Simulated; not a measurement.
## Os(0001) with 2 layers of random Os-W, 2x2: scattering by chemical disorder

Wanted: resistance against the alloy's length, first Os(0001) with 2 layers of random Os-W, 2x2.

Program: an electronic-structure code. Level of theory: plane-wave DFT, PBE, PAW files; ballistic transport by layer matching (Landauer), zero bias; PAW set soft_1. Results are calculated unless marked as measured.

**1. Starting point**

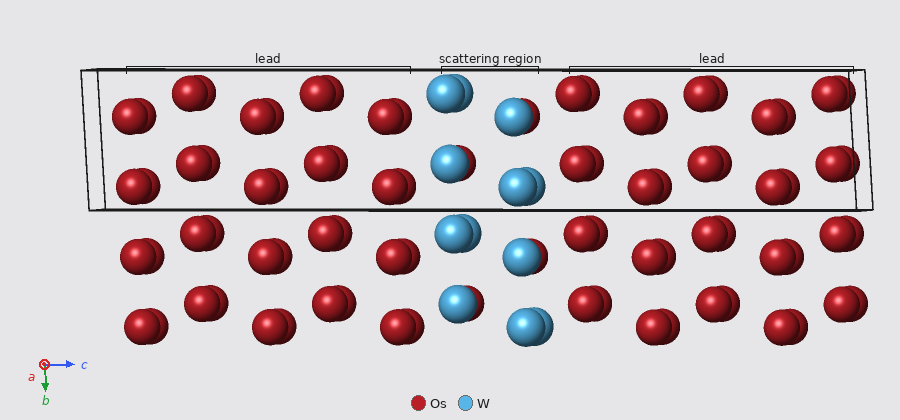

Start, viewed from the side, with the c axis across the page; osmium red, tungsten blue. 1×2×1 cells are drawn.

The cell holds 48 atoms: 42 Os and 6 W. Its edges and angles: a = 5.468 Å, b = 5.468 Å, c = 25.918 Å, α = 90.0°, β = 90.0°, γ = 120.0°. It derives from Os. Regions: lead, 40 atoms (40 Os); scattering region, 8 atoms (6 W and 2 Os). The structure is stacked along c, and the current runs across the ab planes.

**2. With 2 alloy layers**

In 2 layers a share of 0.75 of the sites is given to W at random. The layers about the cell's end stay perfect and serve as the lead. Energies from -0.05 to 0.05 eV in steps of 0.05 eV are too few for the program's thermal sum, so it prints no conductance; for a metal the transmission near the Fermi level serves, at a fraction of the cost.

The input, input.yaml:

```yaml
crystal:
  lattice:
    - [5.4682, 0.0, 0.0]
    - [-2.7341, 4.735600113, 0.0]
    - [0.0, 0.0, 25.9182]
  atoms:
    - { symbol: Os, position: [0.1666666667, 0.3333333333, 0.0416666667] }
    - { symbol: Os, position: [0.1666666667, 0.8333333333, 0.0416666667] }
    - { symbol: Os, position: [0.6666666667, 0.3333333333, 0.0416666667] }
    - { symbol: Os, position: [0.6666666667, 0.8333333333, 0.0416666667] }
    - { symbol: Os, position: [0.3333333333, 0.1666666667, 0.125] }
    - { symbol: Os, position: [0.3333333333, 0.6666666667, 0.125] }
    - { symbol: Os, position: [0.8333333333, 0.1666666667, 0.125] }
    - { symbol: Os, position: [0.8333333333, 0.6666666667, 0.125] }
    - { symbol: Os, position: [0.1666666667, 0.3333333333, 0.2083333333] }
    - { symbol: Os, position: [0.1666666667, 0.8333333333, 0.2083333333] }
    - { symbol: Os, position: [0.6666666667, 0.3333333333, 0.2083333333] }
    - { symbol: Os, position: [0.6666666667, 0.8333333333, 0.2083333333] }
    - { symbol: Os, position: [0.3333333333, 0.1666666667, 0.2916666667] }
    - { symbol: Os, position: [0.3333333333, 0.6666666667, 0.2916666667] }
    - { symbol: Os, position: [0.8333333333, 0.1666666667, 0.2916666667] }
    - { symbol: Os, position: [0.8333333333, 0.6666666667, 0.2916666667] }
    - { symbol: Os, position: [0.1666666667, 0.3333333333, 0.375] }
    - { symbol: Os, position: [0.1666666667, 0.8333333333, 0.375] }
    - { symbol: Os, position: [0.6666666667, 0.3333333333, 0.375] }
    - { symbol: Os, position: [0.6666666667, 0.8333333333, 0.375] }
    - { symbol: W, position: [0.3333333333, 0.1666666667, 0.4583333333] }
    - { symbol: Os, position: [0.3333333333, 0.6666666667, 0.4583333333] }
    - { symbol: W, position: [0.8333333333, 0.1666666667, 0.4583333333] }
    - { symbol: W, position: [0.8333333333, 0.6666666667, 0.4583333333] }
    - { symbol: Os, position: [0.1666666667, 0.3333333333, 0.5416666667] }
    - { symbol: W, position: [0.1666666667, 0.8333333333, 0.5416666667] }
    - { symbol: W, position: [0.6666666667, 0.3333333333, 0.5416666667] }
    - { symbol: W, position: [0.6666666667, 0.8333333333, 0.5416666667] }
    - { symbol: Os, position: [0.3333333333, 0.1666666667, 0.625] }
    - { symbol: Os, position: [0.3333333333, 0.6666666667, 0.625] }
    - { symbol: Os, position: [0.8333333333, 0.1666666667, 0.625] }
    - { symbol: Os, position: [0.8333333333, 0.6666666667, 0.625] }
    - { symbol: Os, position: [0.1666666667, 0.3333333333, 0.7083333333] }
    - { symbol: Os, position: [0.1666666667, 0.8333333333, 0.7083333333] }
    - { symbol: Os, position: [0.6666666667, 0.3333333333, 0.7083333333] }
    - { symbol: Os, position: [0.6666666667, 0.8333333333, 0.7083333333] }
    - { symbol: Os, position: [0.3333333333, 0.1666666667, 0.7916666667] }
    - { symbol: Os, position: [0.3333333333, 0.6666666667, 0.7916666667] }
    - { symbol: Os, position: [0.8333333333, 0.1666666667, 0.7916666667] }
    - { symbol: Os, position: [0.8333333333, 0.6666666667, 0.7916666667] }
    - { symbol: Os, position: [0.1666666667, 0.3333333333, 0.875] }
    - { symbol: Os, position: [0.1666666667, 0.8333333333, 0.875] }
    - { symbol: Os, position: [0.6666666667, 0.3333333333, 0.875] }
    - { symbol: Os, position: [0.6666666667, 0.8333333333, 0.875] }
    - { symbol: Os, position: [0.3333333333, 0.1666666667, 0.9583333333] }
    - { symbol: Os, position: [0.3333333333, 0.6666666667, 0.9583333333] }
    - { symbol: Os, position: [0.8333333333, 0.1666666667, 0.9583333333] }
    - { symbol: Os, position: [0.8333333333, 0.6666666667, 0.9583333333] }
kpoints:
  mp_grid: { grid: [5, 5, 1] }
hamiltonian:
  xc: pbe
  pseudopotentials: { kind: paw, paw: { folder: soft_1 } }
scf:
  occupations: { method: fermi_dirac, width: 0.1 }
output:
  transmission:
    leads: [[0, 8]]
    kmesh: [10, 10]
    e_range: [-0.05, 0.05]
    de: 0.05
  write_potential: true
  write_density: true
  volumetric_format: npy
```

Command:

```
$ dft run input.yaml --threads 4 --pin off --max-ram 15360MiB --backend cpu --events-out ev --progress --plain --runs-dir out
```

Numbers of over 12 decimals in the logs are rounded to 6 here.

The program printed:

```text
Engine: dft, aarch64-unknown-linux-gnu
Pseudopotentials: kind: paw
Pseudopotential: Os, paw, valence charge 16, recommended cutoff 420 eV (normal), soft_1/Os.paw
Pseudopotential: W, paw, valence charge 14, recommended cutoff 420 eV (normal), soft_1/W.paw
Functional definition: PBE
  parameter kappa = 0.804
  parameter beta = 0.066725
  exchange = pbe_x(kappa = kappa, mu = beta*pi^2/3)
  correlation = pbe_c(beta = beta)
Crystal: 48 atoms, lattice volume = 671.157 Å³
Basis set: ecut = 420 eV, 13017 PW (Γ)
Bands: 454, of which v1, the nominal top of the filled ones, is band 378 counted from 1 (377 counted from 0)
Symmetry: 4 space group operations
Space group: C2/m (ITA 12), of the structure as read, at distance tolerance 8.8e-5 Å
k-points: 9 of 25
Non-local potential: Os, projectors of the file, l = 0: 3, l = 1: 2, l = 2: 2, l = 3: 1
Non-local potential: W, projectors of the file, l = 0: 3, l = 1: 2, l = 2: 2, l = 3: 1
PAW form: soft (Blöchl's): semilocal exchange-correlation on the pseudo side does not see the compensation charge
PAW one-centre angular grid: Os, 590 points (default); XC on 64 Gauss nodes
PAW one-centre angular grid: W, 590 points (default); XC on 64 Gauss nodes
Initial density: superposition of atomic densities (chi_scale 0.1, normalization cell, long waves of neutral atoms (reshape's long-wave potential 3.89 eV rms, cloud 3.06 Å wide))
Initial wavefunctions: pseudopotential atomic-orbital guess
Functional: x = pbe(κ = 0.804, μ = 0.219515), c = pbe(β = 0.066725)
SCF iter   1: F=—  HF=-540529.201361 eV  |F-HF|=—  |Δ(HF+E_count)|=         —  Δρ=6.32e-2  dr2=1.76e2  ethr=3.10e-3  ⟨swp⟩=5.0  Hψ=12939  notcnv=0  defer=28
preconditioner: auto → Kerker (q_TF=auto, 2.783 Å⁻¹)  [metal: Δε(μ)=0.000 eV  Ē_g=6.226 eV  σ=0.100 eV  W_gap=0.00  n_scr=268 (ndim 8)  ℏωp=27.6 eV  f_vac=0.000  D(μ)=31.72/eV (n_scr^D=306)]
SCF iter   2: F=—  HF=-540523.089627 eV  |F-HF|=—  |Δ(HF+E_count)|=    6.11e0  Δρ=3.53e-2  dr2=6.85e1  ethr=3.10e-3  ⟨swp⟩=2.0  Hψ=5161  notcnv=0  defer=106
SCF iter   3: F=—  HF=-540520.799467 eV  |F-HF|=—  |Δ(HF+E_count)|=    2.29e0  Δρ=4.17e-3  dr2=8.89e-1  ethr=3.10e-3  ⟨swp⟩=3.0  Hψ=6385  notcnv=0  defer=106
SCF iter   4: F=—  HF=-540520.759584 eV  |F-HF|=—  |Δ(HF+E_count)|=   3.99e-2  Δρ=9.71e-4  dr2=4.92e-1  ethr=1.18e-4  ⟨swp⟩=1.4  Hψ=4726  notcnv=0  defer=87
SCF iter   5: F=—  HF=-540520.755090 eV  |F-HF|=—  |Δ(HF+E_count)|=   4.49e-3  Δρ=5.24e-4  dr2=1.62e-2  ethr=6.51e-5  ⟨swp⟩=1.0  Hψ=3999  notcnv=0  defer=87
SCF iter   6: F=—  HF=-540520.754799 eV  |F-HF|=—  |Δ(HF+E_count)|=   2.91e-4  Δρ=9.28e-5  dr2=1.45e-3  ethr=2.15e-6  ⟨swp⟩=1.0  Hψ=3999  notcnv=0  defer=87
SCF iter   7: F=—  HF=-540520.754771 eV  |F-HF|=—  |Δ(HF+E_count)|=   2.81e-5  Δρ=1.85e-5  dr2=8.57e-6  ethr=1.91e-7  ⟨swp⟩=1.0  Hψ=3999  notcnv=0  defer=87
SCF iter   8: F=—  HF=-540520.755676 eV  |F-HF|=—  |Δ(HF+E_count)|=   9.06e-4  Δρ=4.22e-6  dr2=7.85e-7  ethr=1.13e-9  ⟨swp⟩=2.0  Hψ=5566  notcnv=0  defer=87
SCF iter   9: F=-540520.755676 eV  HF=-540520.755676 eV  |F-HF|=6.58e-8  |Δ(HF+E_count)|=   4.00e-8  Δρ=9.13e-7  dr2=6.87e-8  ethr=1.32e-11  ⟨swp⟩=7.2  Hψ=8783  notcnv=0
SCF 1 converged in 9 iterations: F = -540520.755676 eV  dr2 = 6.87e-8
  greatest PAW one-centre occupation: 1.000 electrons in one spin orbital (limit 2), on the Os atom at site 24 (counted from 0), in its partial waves of l = 0
transmission: 152 of 1488 steps passed
transmission: 299 of 1488 steps passed
[...]
transmission: 1488 of 1488 steps passed
SCF converged after 9 iterations
Free energy (F): -540520.755676 eV
Harris-Foulkes:  -540520.755676 eV  (|F-HF|=6.58e-8)
Internal energy: -540519.526185 eV  (E = F + TS)
E sigma→0 (E₀):  -540520.140931 eV
Entropy (-TS):   -1.229491 eV (-25.614 meV/atom)
Fermi energy:    25.928418 eV
--- Per-component energies (eV) ---
  E_band       = -2954.781003
  E_kinetic    = 23264.818166
  E_local      = -42621.281028  (includes V_loc(G=0)·N_el)
  E_nonlocal   = 8087.588147
  E_hartree    = 15775.704818
  E_xc         = -11456.313953
  E_vxc        = -11766.845839  (∫ρ·V_xc dr)
  E_paw        = -431453.868961  (= ΣΔE_a)
  E_vpaw       = -11470.484761  (= ΣTr[D̂ρ^β])
  E_aug_tail   = 0.019285  (compensation charges beyond the density's cutoff)
  E_ewald      = -102116.192659
  E_smearing   = -1.229491  (= −TS)
  E_closure    = 0.000000  (closes the sum)
  Σ components = -540520.755676   (vs F -540520.755676, Δ=0.00e0)
--- Band table (eV; the first three rows and the last of 9) ---
  k-point 0: bands = [... 374 lower, 26.5690, 26.5807, 26.5894, 26.6791, 26.7207, 26.8689, 26.8823, 26.9182, ... 72 higher]
  k-point 1: bands = [... 374 lower, 26.0036, 26.0348, 26.1276, 26.1438, 26.2783, 26.3758, 26.4054, 26.4298, ... 72 higher]
  k-point 2: bands = [... 374 lower, 25.5718, 25.5954, 25.7386, 25.8399, 25.8503, 25.8527, 25.8808, 25.9109, ... 72 higher]
  k-point 8: bands = [... 374 lower, 25.7846, 25.8085, 25.8121, 25.8695, 25.9133, 26.0542, 26.0769, 26.1127, ... 72 higher]
--- Transmission ---
  basis      : 223 plane waves across, 48 finite elements along
  points     : 31, standing for a mesh of 10 x 10
  energies   : 3 from -0.050000 to 0.050000 eV about the Fermi level, 0.050000 eV apart; the leads are filled to 0.000000 eV, and channels, transmission and decay are at 0.000000 eV
  crystal 0  : Os8, at the sites [0, 8], period 4.3197 Å, over 21.60 Å; its Hamiltonian steps by up to 40.1 meV: too much for a lead, lay more layers or, if its atoms are ordered, name the step of that order
    offset         : up to 0.0000 Å between an atom of the period and one for which it stands
    channels       : 4.550000e0 a spin
    conductance    : none, the energies end too early or step too widely for 300 K: set another output.transmission.e_range or a lower de, or, where they end at an eighth of basis.ecutwfc, a higher one
  junction   : crystal 0 to crystal 0, 0.70 to 22.30 Å
    transmission   : 2.808507e0 a spin
    conductance    : none, the energies end too early or step too widely for 300 K: set another output.transmission.e_range or a lower de, or, where they end at an eighth of basis.ecutwfc, a higher one
```

Wall time 5.9 min (4 threads of Arm Neoverse V1, shared host); peak memory 5.9 GiB.

This step gave:

```
free energy                                    : -540520.7557 eV
energy at zero smearing                        : -540520.1409 eV
Fermi energy                                   : 25.93 eV
cell area                                      : 25.90 Å²
transmission per spin nearest the Fermi level  : 2.809
open channels per spin nearest the Fermi level : 4.55
step of the lead's potential                   : 40.1 meV
```

Per spin. Transmission, zone mean against energy, zero at the Fermi level:

| energy (eV) | transmission, zone mean |
| --- | --- |
| -0.0500 | 2.71 |
| 0.0000 | 2.81 |
| 0.0500 | 2.85 |

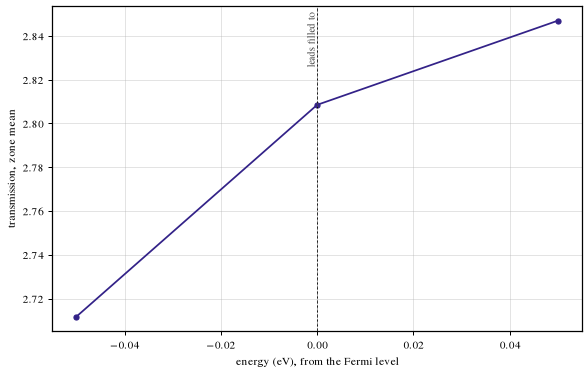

Transmission, zone mean against energy.

Per spin. Open channels, zone mean, lead against energy, zero at the Fermi level:

| energy (eV) | open channels, zone mean, lead |
| --- | --- |
| -0.0500 | 4.5 |
| 0.0000 | 4.55 |
| 0.0500 | 4.55 |

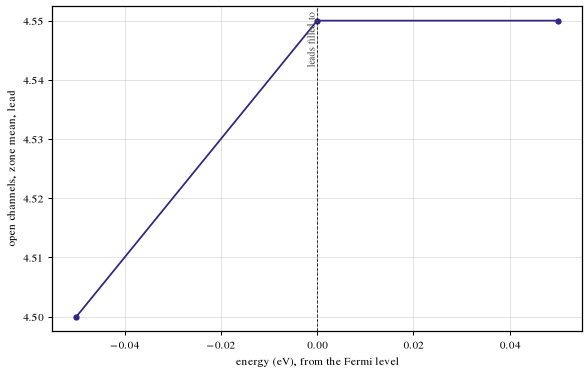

Open channels, zone mean, lead, plotted against energy.

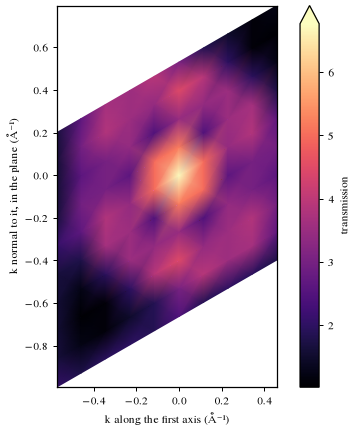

Transmission over k1 and k2. At 0.0000 eV from the Fermi level.

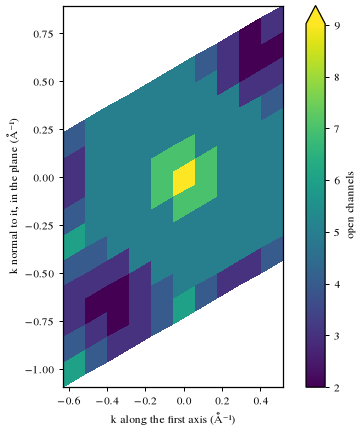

Open channels over k1 and k2. At 0.0000 eV from the Fermi level.

Over the solved energies the transmission per spin lies between 2.71 and 2.85, out of 4.53 channels of the lead on average (up to 4.55). The log calls the step of a lead's potential too much.

[end of part 1 of 2]

[Logs are printed without paths, hosts, clocks, repeated set-up lines and the standing remarks that a program may print on its own settings, such as how far it seeks lower states.]

[Hosts, paths, dates, database ids (printed as entryN), source tags and the programs' standing remarks are cut or masked in the printed files.]
